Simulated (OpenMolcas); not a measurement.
**PH3 (phosphine): levels of theory compared**

Aim: a comparison of 6 runs (HF/cc-pVDZ, B3LYP/6-31G*, PBE/def2-SVP, PBE0/def2-SVP, MP2/6-31G**, CCSD/def2-SVP) of PH3 (phosphine). 

Program for the calculation: OpenMolcas 26.06.

8 further runs of the same task are left out: 1 that didn't finish, 7 set aside as unsound or not needed.

## 1. The molecule

PH3: 4 atoms, total charge 0, spin state singlet. SMILES: `P`. The shape is that of a PBE0-D4/def2-TZVP optimisation.

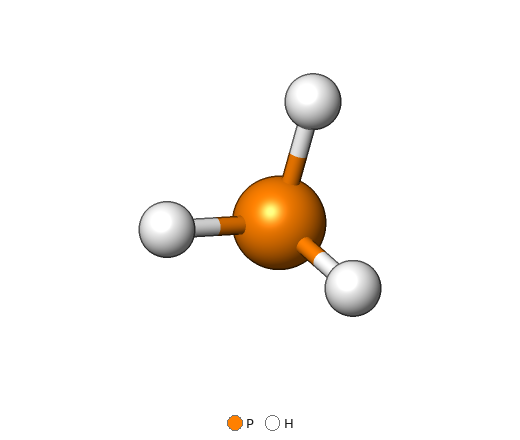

Viewed from a chosen angle; phosphorus orange, hydrogen white.

## 2. Energy and forces at HF/cc-pVDZ (run 1)

mol.xyz

```xyz
4

P      0.346000    -0.326500    -0.332800
H      0.630900    -0.034000     1.027000
H     -1.005500    -0.663000    -0.057200
H      0.028700     1.023500    -0.636900
```

calc.inp

```
>>> EXPORT MOLCAS_PRINT=2

&GATEWAY
 BasLib
 $CurrDir
 Coord
 mol.xyz
 Basis
 cc-pVDZ
 Group
 NoSym

&SEWARD

&SCF
 Thresholds
 1e-10 1e-07 1e-07 1e-05
 PrOrbitals
 1 2

&ALASKA
```

The basis set cc-pVDZ is read from a file made from the Basis Set Exchange's data (not shown).

Run with:

```console
$ export MOLCAS_MEM=1860
$ pymolcas calc.inp > calc.log
```

The program printed:

```text
--- Start Module: gateway ---
[...]
--- Stop Module: gateway /rc=_RC_ALL_IS_WELL_ ---
[...]
      Basis functions           33
[...]
--- Start Module: scf ---
[...]
       Convergence after  10 Iterations
[...]
::    Total SCF energy                               -342.4703092329
[...]
      Total spin, S                                     0.0000000000
[...]
      Total electronic charge=   18.000000
      Total            charge=   -0.000000
[...]
      Dipole Moment (debye):
      Origin of the operator (angstrom)=    0.3050   -0.2878   -0.2933
                   X= -4.2996E-01               Y=  4.0586E-01               Z=  4.1341E-01           Total=  7.2145E-01
      Quadrupole Moment (debye*angstrom):
[...]
--- Stop Module: scf /rc=_RC_ALL_IS_WELL_ ---
--- Start Module: alaska ---
[...]
 *              Molecular gradients               *
 **************************************************
  Irreducible representation: a
 ------------------------------------------------------------------------------------------
                              X                       Y                       Z
 ------------------------------------------------------------------------------------------
  P1                4.68861861488046E-03   -4.41213076234614E-03   -4.53645490103227E-03
  H2               -2.74073536856123E-03    1.69766598638277E-03    8.10485476923084E-05
  H3               -1.68867057646516E-04    2.67731349043465E-03    1.78087792565429E-03
  H4               -1.77901618867160E-03    3.71512855257272E-05    2.67452842769123E-03
 ------------------------------------------------------------------------------------------
--- Stop Module: alaska /rc=_RC_ALL_IS_WELL_ ---
[...]
```

Run time: 2 s. Hardware: 1 thread of Arm Neoverse V1, shared host; peak memory 0.37 GiB.

## 3. Energy and forces at B3LYP/6-31G(d) (spherical functions) (run 2)

mol.inp

```
* H3P Kohn-Sham DFT
>>> EXPORT MOLCAS_PRINT=2

&GATEWAY
 BasLib
 $CurrDir
 Coord
 4
 angstrom
 P        0.346000      -0.326500      -0.332800
 H        0.630900      -0.034000       1.027000
 H       -1.005500      -0.663000      -0.057200
 H        0.028700       1.023500      -0.636900
 Basis
 6-31Gs
 Group
 NoSym

&SEWARD
 GridInput
 Grid=UltraFine
 End of Grid

&SCF
 KSDFT
 B3LYP
 Thresholds
 1e-10 1e-07 1e-07 1e-05
 PrOrbitals
 0

&ALASKA
```

The basis set 6-31G* is read from a file made from the Basis Set Exchange's data (not shown).

Run with:

```console
$ export MOLCAS_MEM=1860
$ pymolcas mol.inp > mol.log
```

The program printed:

```text
--- Start Module: gateway ---
[...]
--- Stop Module: gateway /rc=_RC_ALL_IS_WELL_ ---
[...]
      Basis functions           24
[...]
--- Start Module: scf ---
[...]
       Convergence after  11 Iterations
[...]
::    Total KS-DFT energy                            -343.1377754282
[...]
      Total spin, S                                     0.0000000000
[...]
      Total electronic charge=   18.000000
      Total            charge=   -0.000000
[...]
      Dipole Moment (debye):
      Origin of the operator (angstrom)=    0.3050   -0.2878   -0.2933
                   X= -5.7363E-01               Y=  5.4144E-01               Z=  5.5161E-01           Total=  9.6254E-01
      Quadrupole Moment (debye*angstrom):
[...]
--- Stop Module: scf /rc=_RC_ALL_IS_WELL_ ---
[...]
--- Start Module: alaska ---
[...]
 *              Molecular gradients               *
 **************************************************
  Irreducible representation: a
 ------------------------------------------------------------------------------------------
                              X                       Y                       Z
 ------------------------------------------------------------------------------------------
  P1               -1.23822346644697E-03    1.17998633473171E-03    1.17105558767960E-03
  H2               -7.90118680526586E-04   -1.60967168182924E-04   -1.85094126216434E-03
  H3                1.83603537786103E-03    8.39717037010246E-04   -1.17276259620325E-04
  H4                1.92306769111417E-04   -1.85873620355936E-03    7.97161934105506E-04
 ------------------------------------------------------------------------------------------
--- Stop Module: alaska /rc=_RC_ALL_IS_WELL_ ---
[...]
```

It took 5.4 s on 1 thread of Arm Neoverse V1, shared host; peak memory 0.37 GiB.

Runs 3 to 4 aren't shown in full; the table further down has their settings and results.

## 4. The energy at MP2/6-31G(d,p) (Cartesian functions) (run 5)

job.inp

```
* H3P MP2
>>> EXPORT MOLCAS_PRINT=2

&GATEWAY
  Coord
  4
  angstrom
  P        0.346000      -0.326500      -0.332800
  H        0.630900      -0.034000       1.027000
  H       -1.005500      -0.663000      -0.057200
  H        0.028700       1.023500      -0.636900
  Basis=6-31G**
  Group=NoSym

&SEWARD

&SCF
  Iterations=58
  Core
  S-GEK
  PrOrbitals=1

&MBPT2
  Frozen=5
```

Run with:

```console
$ export MOLCAS_MEM=1860
$ pymolcas job.inp > job.log
```

The program printed:

```text
--- Start Module: gateway ---
[...]
--- Stop Module: gateway /rc=_RC_ALL_IS_WELL_ ---
[...]
      Basis functions           34
[...]
--- Start Module: scf ---
[...]
       Convergence after  11 Macro Iterations
[...]
::    Total SCF energy                               -342.4534992287
[...]
      Total spin, S                                     0.0000000000
[...]
      Total electronic charge=   18.000000
      Total            charge=   -0.000000
[...]
      Dipole Moment (debye):
      Origin of the operator (angstrom)=    0.3050   -0.2878   -0.2933
                   X= -4.7360E-01               Y=  4.4705E-01               Z=  4.5536E-01           Total=  7.9468E-01
      Quadrupole Moment (debye*angstrom):
[...]
--- Stop Module: scf /rc=_RC_ALL_IS_WELL_ ---
--- Start Module: mbpt2 ---
[...]
WARNING!
Default frozen orbitals as non valence orbitals is overwritten by user input.
Default values:   5
[...]
       Reference weight ( Cref**2 )         =        0.95069
::    Total MBPT2 energy                             -342.5782300049
[...]
      Total MBPT2 calculations                           0.03      0.04
--- Stop Module: mbpt2 /rc=_RC_ALL_IS_WELL_ ---
[...]
```

It took 1.9 s on 1 thread of Arm Neoverse V1, shared host; peak memory 0.37 GiB.

## 5. The energy at CCSD/def2-SVP (run 6)

mol.input

```
* H3P CCSD
>>> EXPORT MOLCAS_PRINT=2

&GATEWAY
  Coord
  4
  angstrom
  P        0.346000      -0.326500      -0.332800
  H        0.630900      -0.034000       1.027000
  H       -1.005500      -0.663000      -0.057200
  H        0.028700       1.023500      -0.636900
  Basis = def2-SVP
  Group = NoSym

&SEWARD

&SCF
  PrOrbitals = 1

&RASSCF
  FileOrb = $Project.ScfOrb
  Spin = 1
  Nactel = 0 0 0
  Inactive = 9
  Ras2 = 0
  OutOrbitals = Canonical
  OrbListing = Nothing

&MOTRA
  JobIph
  Frozen = 5

&CCSDT
  CCSD
  Iterations = 50
```

Run with:

```console
$ export MOLCAS_MEM=1860
$ pymolcas mol.input > mol.log
```

The program printed:

```text
--- Start Module: gateway ---
[...]
--- Stop Module: gateway /rc=_RC_ALL_IS_WELL_ ---
[...]
      Basis functions           33
[...]
       Convergence after   9 Iterations
[...]
::    Total SCF energy                               -342.3635043036
[...]
      Total spin, S                                     0.0000000000
[...]
      Number of active orbitals                  0
[...]
      Spin quantum number                      0.0
[...]
      Active orbitals                            0
[...]
      Number of CSFs                             1
[...]
      Number of root(s) required                 1
[...]
      Convergence after  4 iterations
[...]
      Natural orbitals and occupation numbers for root  1
      ************************************************************************************************************************
      *                                                    Final results                                                     *
      ************************************************************************************************************************
[...]
::    RASSCF root number  1 Total energy:   -342.36350430
[...]
      Total electronic charge=   18.000000
      Total            charge=   -0.000000
[...]
      Dipole Moment (debye):
      Origin of the operator (angstrom)=    0.3050   -0.2878   -0.2933
                   X= -4.6644E-01               Y=  4.4029E-01               Z=  4.4848E-01           Total=  7.8265E-01
      Quadrupole Moment (debye*angstrom):
[...]
--- Start Module: motra ---
[...]
      *** WARNING: Default frozen orbitals is overwritten by user input.
      *** Default values:   5
[...]
--- Stop Module: motra /rc=_RC_ALL_IS_WELL_ ---
--- Start Module: ccsdt ---
[...]
      Convergence after                    18  Iterations
      Total energy (diff) :    -342.52490768      -0.00000010
[...]
--- Stop Module: ccsdt /rc=_RC_ALL_IS_WELL_ ---
[...]
```

Run time: 2.6 s. Hardware: 1 thread of Arm Neoverse V1, shared host; peak memory 0.37 GiB.

## 6. All runs side by side

```csv
run,level,integration grid,Cartesian functions,energy (Eh),dipole moment (D) of the reference,HOMO energy (eV),LUMO energy (eV),wall time
1,HF/cc-pVDZ,–,no,-342.470309,0.72,-10.54,4.68,2 s
2,B3LYP/6-31G* (spherical functions),UltraFine,no,-343.137775,0.96,-7.51,0.89,5.4 s
3,PBE/def2-SVP,UltraFine,no,-342.860882,0.91,-6.53,0.35,6 s
4,PBE0/def2-SVP,UltraFine,no,-342.895979,0.93,-7.75,1.30,5.4 s
5,MP2/6-31G** (Cartesian functions),–,yes,-342.578230,0.79,-10.55,4.51,1.9 s
6,CCSD/def2-SVP,–,no,-342.524908,0.78,-10.55,4.88,2.6 s
```

## 7. Summary of results

```
                                          quantity          value
                               run 6: total energy  -342.52491 Eh
         run 6: dipole moment (mean-field density)         0.78 D
        run 6: HOMO energy (Hartree–Fock orbitals)      -10.55 eV
        run 6: LUMO energy (Hartree–Fock orbitals)        4.88 eV
      run 6: HOMO–LUMO gap (Hartree–Fock orbitals)       15.43 eV
run 6: correlation energy (5 core orbitals frozen)     -161.4 mEh
```

**Reading.** Over runs 1, 2, 3, 4 the dipole moment (its size) runs from 0.72 D (HF/cc-pVDZ) to 0.96 D (B3LYP/6-31G*). The two ends differ in method and basis. Over runs 1, 2, 3, 4 the HOMO–LUMO gap runs from 6.88 eV (PBE/def2-SVP) to 15.21 eV (HF/cc-pVDZ). Totals of different functionals can't be ranked against each other. All runs together took 23 s, the longest 6 s.
